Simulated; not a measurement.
# Neighbours in BN, shell by shell

BN (space group Pm3̄m, No. 221), a = 2.300 Å. Cell and atoms were relaxed with PBEsol.

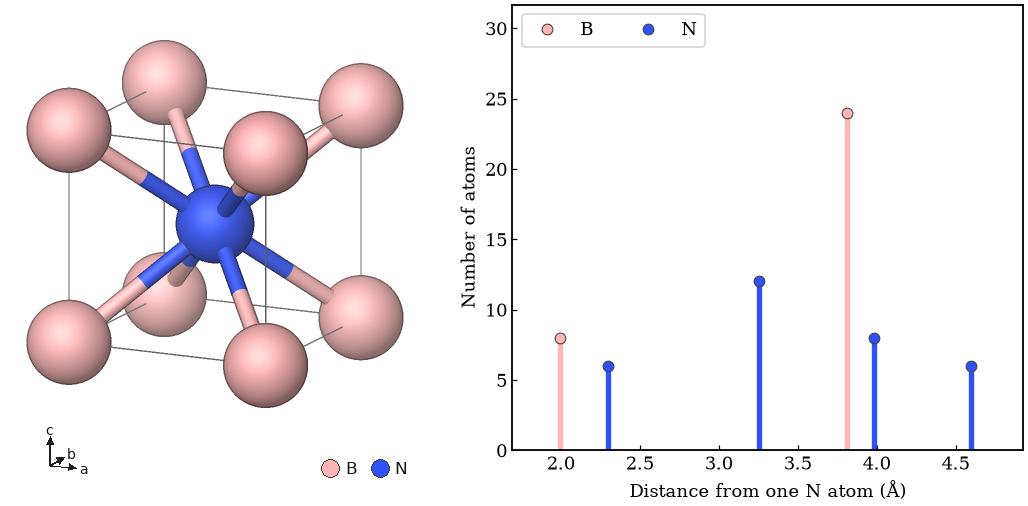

Counting outward from one N, the atoms come in shells: 8 B at 1.99 Å, 6 N at 2.30 Å, 12 N at 3.25 Å and 24 B at 3.81 Å. These are the distances at which a pair distribution function of the crystal peaks. The nearest other N atoms lie 2.30 Å away, 1.15 times as far as the first shell.

| distance (Å) | element | atoms |
| --- | --- | --- |
| 1.992 | B | 8 |
| 2.300 | N | 6 |
| 3.253 | N | 12 |
| 3.815 | B | 24 |
| 3.984 | N | 8 |
| 4.600 | N | 6 |

The structure was constructed for the calculation and doesn't come from an experiment.

Measured cost: 1.9 s on 4 threads of Intel Xeon Platinum 8375C at 2.90GHz (Ice Lake), shared host (cell relaxation, PBEsol, BN, 2 atoms, k-mesh 20×20×20, cutoff 420 eV).
